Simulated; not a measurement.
**Run report: CH₁₃FO₃Si₄, nudged elastic band (part 2 of 2)**

Continued. System: CH₁₃FO₃Si₄. Method: RKS PBE0-D4/def2-SVP.

Geometry of the input (Å):
```
Si 0.1551  0.1681  0.6839
O  1.0051  -0.6079  -0.5166
Si 2.5079  -1.2776  -0.6844
O  -0.1963  1.6458  0.1385
Si -0.8701  2.6048  -1.0121
O  -1.1869  -0.6889  0.9448
Si -2.5562  -1.3896  0.3693
C  1.1664  0.2697  2.2179
H  -0.0652  -0.6106  -1.8193
F  -0.8164  -0.4855  -2.3735
H  2.6827  -2.3751  0.2995
H  2.5968  -1.8038  -2.0651
H  3.5485  -0.2437  -0.4573
H  -0.0578  2.5538  -2.2518
H  -2.2626  2.1807  -1.2913
H  -0.8688  3.9902  -0.4790
H  -3.3568  -0.4087  -0.4013
H  -3.3345  -1.8536  1.5451
H  -2.2094  -2.5535  -0.4817
H  2.0872  0.8323  2.0473
H  1.4287  -0.7255  2.5845
H  0.6028  0.7787  3.0028
```

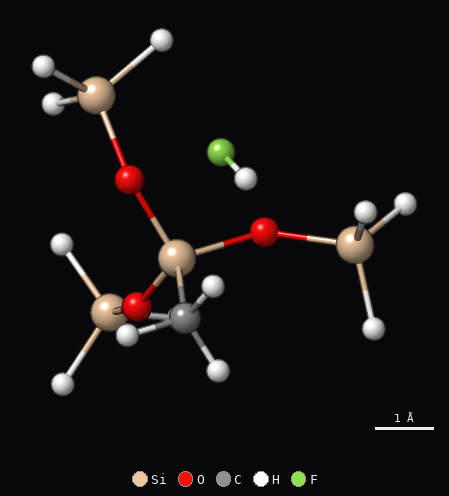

*The input geometry (ball-and-stick view, seen at a tilt).*

The last band as extended XYZ (Å, eV, eV/Å)
```
22
Properties=species:S:1:pos:R:3:forces:R:3 image=0 energy=-41583.46913
Si    0.1551    0.1681    0.6839    0.4461   0.0263   0.6279
O     1.0051   -0.6079   -0.5166   -0.3303  -0.0204  -0.4375
Si    2.5079   -1.2776   -0.6844    0.5378  -0.2497  -0.0852
O    -0.1963    1.6458    0.1385    0.1120   0.2763   0.2214
Si   -0.8701    2.6048   -1.0121   -0.2342   0.3172  -0.4497
O    -1.1869   -0.6889    0.9448   -0.0507  -0.0994   0.3527
Si   -2.5562   -1.3896    0.3693   -0.4769  -0.2617  -0.2509
C     1.1664    0.2697    2.2179   -0.0717  -0.0242  -0.1577
H    -0.0652   -0.6106   -1.8193   -0.0172  -0.0042  -0.0284
F    -0.8164   -0.4855   -2.3735    0.0001   0.0655   0.1849
H     2.6827   -2.3751    0.2995    0.0353  -0.1158   0.0919
H     2.5968   -1.8038   -2.0651    0.0298  -0.0590  -0.1324
H     3.5485   -0.2437   -0.4573    0.1196   0.0923   0.0182
H    -0.0578    2.5538   -2.2518    0.0743   0.0175  -0.1326
H    -2.2626    2.1807   -1.2913   -0.1427  -0.0271  -0.0346
H    -0.8688    3.9902   -0.4790   -0.0120   0.1335   0.0245
H    -3.3568   -0.4087   -0.4013   -0.0945   0.0886  -0.0749
H    -3.3345   -1.8536    1.5451   -0.0898  -0.0509   0.0886
H    -2.2094   -2.5535   -0.4817    0.0131  -0.1289  -0.0812
H     2.0872    0.8323    2.0473    0.2381   0.1518  -0.0428
H     1.4287   -0.7255    2.5845    0.0638  -0.2599   0.0989
H     0.6028    0.7787    3.0028   -0.1499   0.1323   0.1988
22
Properties=species:S:1:pos:R:3:forces:R:3 image=1 energy=-41583.56995
Si    0.1861    0.2724    0.6859   -0.0019  -0.0052   0.0005
O     1.0273   -0.5828   -0.5079   -0.0005   0.0040  -0.0036
Si    2.4347   -1.4935   -0.5846    0.0004  -0.0007   0.0010
O    -0.1548    1.7415    0.0574    0.0041   0.0011  -0.0031
Si   -0.9050    2.5963   -1.1640   -0.0022   0.0071   0.0064
O    -1.1757   -0.5788    0.9999    0.0010   0.0026   0.0076
Si   -2.4727   -1.3974    0.3426    0.0003  -0.0051  -0.0041
C     1.2214    0.4354    2.2025   -0.0006  -0.0004   0.0000
H    -0.1016   -0.5152   -1.6979    0.0002  -0.0029   0.0007
F    -0.9365   -0.3171   -2.0992    0.0001   0.0019  -0.0022
H     2.3522   -2.6397    0.3669    0.0011   0.0006  -0.0005
H     2.5565   -1.9909   -1.9814   -0.0001   0.0010  -0.0005
H     3.6086   -0.6433   -0.2322   -0.0003   0.0015  -0.0016
H    -0.1390    2.4683   -2.4354   -0.0020  -0.0049  -0.0006
H    -2.3153    2.1534   -1.3403    0.0029  -0.0049  -0.0044
H    -0.8944    4.0270   -0.7406    0.0018   0.0012   0.0001
H    -3.3497   -0.4782   -0.4326   -0.0001   0.0002   0.0012
H    -3.2421   -1.9576    1.4913   -0.0017   0.0032   0.0009
H    -1.9973   -2.5245   -0.5097   -0.0008   0.0006   0.0001
H     2.1483    0.9887    1.9893   -0.0004  -0.0003   0.0010
H     1.4830   -0.5512    2.6142   -0.0005  -0.0001   0.0006
H     0.6661    0.9875    2.9755   -0.0009  -0.0004   0.0006
22
Properties=species:S:1:pos:R:3:forces:R:3 image=2 energy=-41583.43978
Si    0.1919    0.3177    0.5687    0.1263  -0.0353   0.1271
O     1.1371   -0.5831   -0.5408   -0.0615   0.0616   0.0736
Si    2.4234   -1.6593   -0.3743   -0.0390   0.0305   0.0070
O    -0.1788    1.7818   -0.0593    0.0254  -0.1030  -0.0732
Si   -0.9959    2.6145   -1.2564    0.0397  -0.0295  -0.0056
O    -1.1301   -0.5686    0.9613    0.0368   0.0105  -0.0826
Si   -2.4720   -1.3547    0.3501    0.0145   0.0187   0.0171
C     1.2714    0.5382    2.0288    0.0557   0.0219   0.1142
H     0.0480   -0.5350   -1.6055   -0.2839   0.0729  -0.1629
F    -0.8399   -0.2672   -1.8702   -0.0533  -0.1371  -0.3438
H     2.0469   -2.7462    0.5772    0.0078   0.0194  -0.0021
H     2.7165   -2.2402   -1.7142   -0.0608   0.0523   0.0006
H     3.6238   -0.9380    0.1386   -0.0238   0.0070  -0.0010
H    -0.2917    2.4783   -2.5608    0.0015  -0.0129  -0.0208
H    -2.4132    2.1679   -1.3642    0.0202  -0.0306   0.0077
H    -0.9801    4.0573   -0.8681    0.0136  -0.0511   0.0435
H    -3.3793   -0.4075   -0.3550    0.0270   0.0035  -0.0245
H    -3.2010   -1.9279    1.5206    0.0360   0.0242   0.0039
H    -2.0682   -2.4756   -0.5448    0.0086  -0.0032  -0.0051
H     2.1729    1.0902    1.7251    0.0406   0.0213   0.1048
H     1.5645   -0.4438    2.4284    0.0439   0.0234   0.1125
H     0.7535    1.1014    2.8146    0.0248   0.0358   0.1097
22
Properties=species:S:1:pos:R:3:forces:R:3 image=3 energy=-41582.53483
Si    0.0359    0.3595    0.3975   -0.0146  -0.0069  -0.0254
O     1.1927   -0.6851   -0.6428   -0.0373   0.0103  -0.0074
Si    2.4537   -1.7993   -0.3450    0.0169  -0.0079   0.0014
O    -0.1819    1.9258   -0.0706   -0.0044   0.0010  -0.0173
Si   -0.9852    2.6393   -1.3566    0.0205   0.0003   0.0061
O    -1.1766   -0.5193    1.0941   -0.0022  -0.0048   0.0017
Si   -2.5334   -1.2839    0.4801   -0.0015   0.0116  -0.0021
C     1.2457    0.5535    1.8050    0.0051  -0.0059   0.0063
H     0.4220   -0.7171   -1.3581    0.0302  -0.0035   0.0011
F    -0.7992   -0.1181   -1.3369    0.0000   0.0064   0.0264
H     2.0015   -2.7800    0.6770    0.0014   0.0036  -0.0017
H     2.7171   -2.4635   -1.6484   -0.0013   0.0025   0.0008
H     3.6305   -1.0288    0.1275   -0.0028   0.0037  -0.0017
H    -0.2861    2.3699   -2.6461   -0.0005  -0.0077  -0.0054
H    -2.4109    2.2136   -1.4326    0.0009   0.0055   0.0022
H    -0.9347    4.1089   -1.0995   -0.0083  -0.0013   0.0053
H    -3.4259   -0.3470   -0.2570   -0.0013   0.0018  -0.0016
H    -3.2710   -1.8174    1.6628    0.0030  -0.0045  -0.0002
H    -2.1497   -2.4348   -0.3903   -0.0030  -0.0037   0.0067
H     2.1601    1.0777    1.4877    0.0010   0.0011   0.0023
H     1.5217   -0.4122    2.2584    0.0003  -0.0004   0.0021
H     0.7736    1.1585    2.5937   -0.0021  -0.0011   0.0004
22
Properties=species:S:1:pos:R:3:forces:R:3 image=4 energy=-41583.54191
Si   -0.1100    0.8557    0.2615   -0.0097  -0.0121  -0.0044
O     0.8879   -2.2795   -0.2140   -0.0213  -0.0449   0.0207
Si    2.5107   -2.6420   -0.1778    0.0084  -0.0137  -0.0114
O    -0.5622    2.3699   -0.1669   -0.0014   0.0260   0.0107
Si   -1.2733    3.1852   -1.4356   -0.0111   0.0246   0.0014
O    -1.3870   -0.0219    0.7624   -0.0115   0.0300   0.0046
Si   -2.5935   -1.1456    0.5502   -0.0102   0.0021  -0.0042
C     1.2440    0.8727    1.5012    0.0044   0.0025  -0.0055
H     0.6330   -1.5931   -0.8474    0.0177  -0.0189   0.0102
F     0.3884    0.1701   -1.1509    0.0291   0.0101  -0.0099
H     2.6910   -3.6496    0.9022    0.0238  -0.0183   0.0039
H     2.9899   -3.2033   -1.4794    0.0092  -0.0149   0.0018
H     3.3464   -1.4356    0.1288   -0.0063  -0.0093   0.0081
H    -0.4936    2.9590   -2.6878   -0.0124   0.0113   0.0013
H    -2.6733    2.7027   -1.6270   -0.0026   0.0052  -0.0115
H    -1.2795    4.6343   -1.0989   -0.0082   0.0175   0.0054
H    -3.8082   -0.4539    0.0263   -0.0095  -0.0050  -0.0023
H    -2.9070   -1.7537    1.8729    0.0191  -0.0141  -0.0011
H    -2.1655   -2.1956   -0.4164    0.0027   0.0042   0.0001
H     2.1521    1.3430    1.0971   -0.0038   0.0058  -0.0052
H     1.4833   -0.1553    1.8085   -0.0041   0.0057  -0.0101
H     0.9265    1.4368    2.3908   -0.0023   0.0062  -0.0027
22
Properties=species:S:1:pos:R:3:forces:R:3 image=5 energy=-41583.64973
Si    0.0754    1.0297   -0.1469   -0.0027   0.0240   0.0081
O     0.6823   -2.1218   -0.2851    0.0008  -0.0057   0.0047
Si    1.9391   -3.0746    0.2557    0.0161   0.0164  -0.0229
O    -0.3063    2.5460   -0.6282   -0.0185  -0.0248  -0.0204
Si   -1.3901    3.4131   -1.5511    0.0166   0.0194   0.0091
O    -1.2962    0.1970    0.1398    0.0158  -0.0253   0.0098
Si   -2.0525   -1.2147    0.6110    0.0066   0.0065  -0.0103
C     1.2644    1.0643    1.2569    0.0016   0.0051  -0.0055
H     0.8649   -1.4865   -0.9937   -0.0002  -0.0012   0.0003
F     0.8081    0.3113   -1.4325    0.0017   0.0004  -0.0020
H     1.3732   -3.9521    1.3160    0.0000   0.0005  -0.0040
H     2.5159   -3.9055   -0.8454   -0.0121  -0.0152   0.0020
H     3.0461   -2.2449    0.8291   -0.0085   0.0000   0.0188
H    -0.7362    3.8179   -2.8286   -0.0026  -0.0041  -0.0036
H    -2.6004    2.5910   -1.8452    0.0010   0.0001  -0.0014
H    -1.7808    4.6330   -0.7897   -0.0056  -0.0024   0.0041
H    -3.4225   -0.8166    1.0524    0.0042   0.0004   0.0044
H    -1.3465   -1.8430    1.7634   -0.0025   0.0018   0.0063
H    -2.1744   -2.1611   -0.5300   -0.0066   0.0036  -0.0038
H     2.1753    1.6142    0.9776   -0.0021   0.0004   0.0036
H     1.5465    0.0416    1.5455    0.0000  -0.0008   0.0007
H     0.8145    1.5618    2.1287   -0.0030   0.0011   0.0022
22
Properties=species:S:1:pos:R:3:forces:R:3 image=6 energy=-41583.57694
Si    0.5012    1.0146    0.0416    0.4772   0.3055   0.7683
O     0.4633   -2.5624   -0.9088   -0.3897   0.2151  -0.4201
Si    1.2381   -3.2721    0.3567    0.1866  -0.1884   0.3451
O    -0.0545    2.3493   -0.6796    0.2348   0.2887   0.0432
Si   -1.2593    3.0395   -1.5530   -0.4135   0.3147  -0.3343
O    -0.7059    0.0914    0.5707    0.0086  -0.0214   0.2972
Si   -2.0264   -0.8638    0.3625   -0.4701  -0.4183  -0.0698
C     1.6868    1.4170    1.3805   -0.1039  -0.0437  -0.1244
H     0.8397   -1.7407   -1.2399    0.0626   0.2100  -0.0803
F     1.2752    0.1720   -1.0934    0.4363  -0.6142  -0.6884
H     0.3975   -4.4180    0.7747   -0.0522  -0.1210   0.0588
H     2.5939   -3.7565   -0.0222    0.1420  -0.0590  -0.0162
H     1.3954   -2.3265    1.4989    0.0300   0.0854   0.1318
H    -0.8813    3.0649   -2.9872    0.0141   0.0127  -0.1473
H    -2.5150    2.2620   -1.3842   -0.1376  -0.0756   0.0110
H    -1.4580    4.4238   -1.0607   -0.0430   0.1345   0.0280
H    -3.1919   -0.1496    0.9447   -0.1217   0.0555   0.0485
H    -1.8236   -2.1384    1.0894   -0.0038  -0.1244   0.0723
H    -2.2728   -1.1088   -1.0785   -0.0470  -0.0233  -0.1433
H     2.5176    2.0128    0.9973    0.2150   0.1588  -0.1000
H     2.0890    0.5025    1.8214    0.1038  -0.2385   0.1156
H     1.1912    1.9871    2.1690   -0.1284   0.1470   0.2043
```

Results in brief

| quantity | value |
| --- | --- |
| outcome | converged |
| highest image above the start | 0.934 eV |
| highest image above the end | 1.042 eV |
| dipole moment (one image of the band) | 4.07 D |
| hardware | 5 CPU threads and a GPU, shared host |
| wall time | 4.4 min (CPU time 9 min) |
| peak memory | 1.4 GiB |

Hardware: one NVIDIA H100 GPU, with 5 threads of AMD EPYC 7R13. The machine and GPU were shared with other jobs. The program was a development build.
